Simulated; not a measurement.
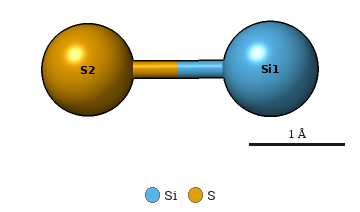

Fig. 1: The structure (ball-and-stick view, seen on its broad side; atoms are numbered from 1 in the order of the input).

**Run report: SiS, single-point calculation**

System: SiS.
Method: r2SCAN/cc-pVTZ, RKS, dispersion D4.

## Input
```yaml
crystal:
  periodic: [false, false, false]
  atoms:
    - {symbol: Si, position_ang: [-3.432620, 3.949460, 3.967210]}
    - {symbol: S, position_ang: [-1.745880, 4.768880, 4.420830]}
basis:
  gaussian:
    orbitals: cc-pVTZ
    ghost_atoms: [{symbol: Al, position_ang: [0.000000, 0.000000, -0.806740]}, {symbol: H, position_ang: [0.000000, 0.000000, 0.806740]}]
hamiltonian:
  xc: {name: r2SCAN}
  dispersion: d4
```

Hardware: 1 thread of Intel Xeon @ 2.50GHz (Skylake/Cascade Lake), 189 GiB of memory available, shared host.

Launched with:
```bash
dft run molecule.yaml --threads 1 --pin off --max-ram 2610MiB --events-out events.jsonl --progress --plain --runs-dir runs
```

## What the program printed
```
Functional definition: r2SCAN
  name "r2SCAN"
  parameter k0 = 0.174
  parameter k1 = 0.065
  parameter a1 = 4.9479
  exchange = r2scan_x(k0 = k0, k1 = k1, a1 = a1)
  correlation = r2scan_c
803 factors; their error is unknown
mean field evaluation 1: about -18710.7247 eV, gradient 2.3e1 eV
mean field evaluation 2: about -18695.0554 eV, gradient 6.9e1 eV
mean field evaluation 4: about -18712.3205 eV, gradient 3.7e0 eV
mean field evaluation 8: about -18712.3592 eV, gradient 1.6e-2 eV
mean field -18712.32515818 eV, -687.6652658935 hartree, gradient 7.8e-5 eV, S^2 0.000000; 0 other end points of the search recorded, 0 dependent functions left out
reference -18712.32516616 eV, -687.6652661870 hartree; 15, 15 occupied and 101, 101 virtual orbitals, 803 factors
Total energy: -18712.33350214 eV, -687.6655725286 hartree
```

## Results in brief

```tsv
quantity	value
outcome	converged
total energy	−687.665573 hartree
SCF energy	−687.665266 hartree
dispersion energy	−0.000306 hartree
basis functions	116
SCF solution under orbital rotations	stable
wall time	4.2 s
peak memory	0.14 GiB
```
